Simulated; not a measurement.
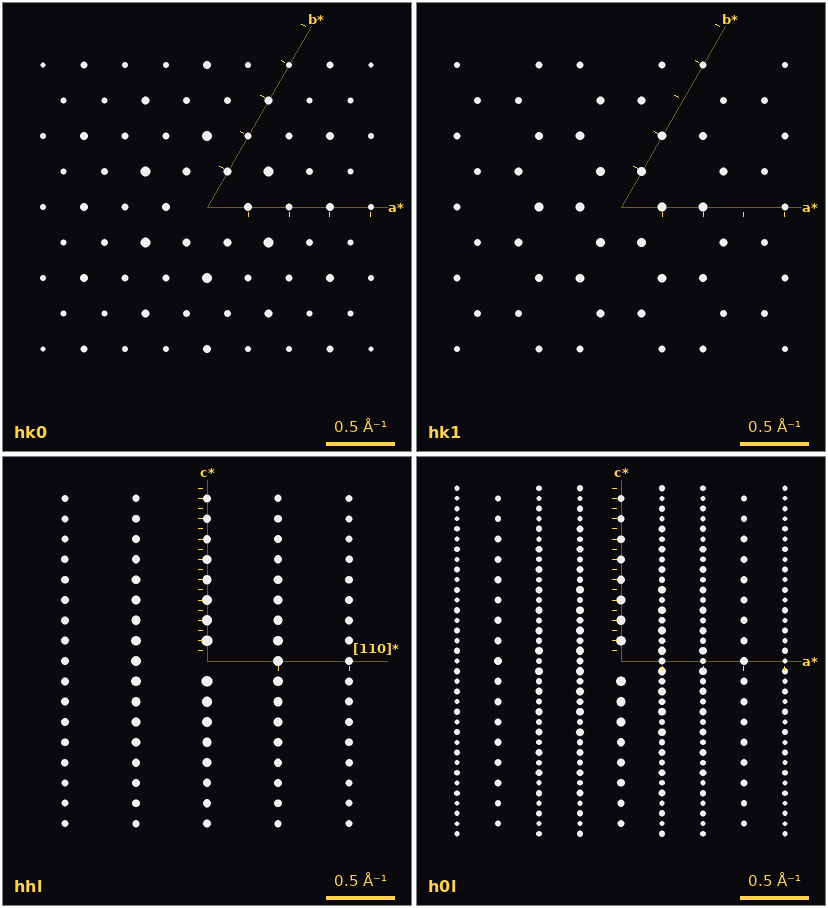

Simulated precession-type sections (X-rays; kinematic intensities, B = 0.5 Å²). The ticks mark integer indices of the conventional cell.

What cell do the layers give?

Answer. a* = 0.305, b* = 0.305, c* = 0.076 Å⁻¹, γ* = 60°; the cell is hexagonal with a = 3.79 Å, c = 13.24 Å (hexagonal axes).

Which reflection conditions do the layers show?

Answer. Reflections are present only under these conditions. hkl: no condition; hk0: no condition; h0l: no condition; hhl: l = 2n; 00l: l = 2n. The lattice is primitive (P). Further gaps, such as 3 0 1, 0 3 1, 3 0 3, come from atoms on special positions, not from the group's general conditions.

Which space groups fit?

Answer. The intensities have Laue symmetry 6/mmm (the hk0 layer shows 6mm, hk1 shows 6mm). With these conditions the candidates are P6_3mc (No. 186), P-62c (No. 190), P6_3/mmc (No. 194). Diffraction geometry alone does not choose among them; the structure has P6_3/mmc. The compound is CmC. Structure: coordinates from a relaxation at fixed volume with the program, DFT LDA, scalar-relativistic, plane waves, PAW; the starting structure was generated, so it need not be a known form of this composition.

The LDA fixed-volume relaxation behind this (4 atoms in its input) needed 46 s (wall time) on 4 threads (processor not recorded). The program was a development build.
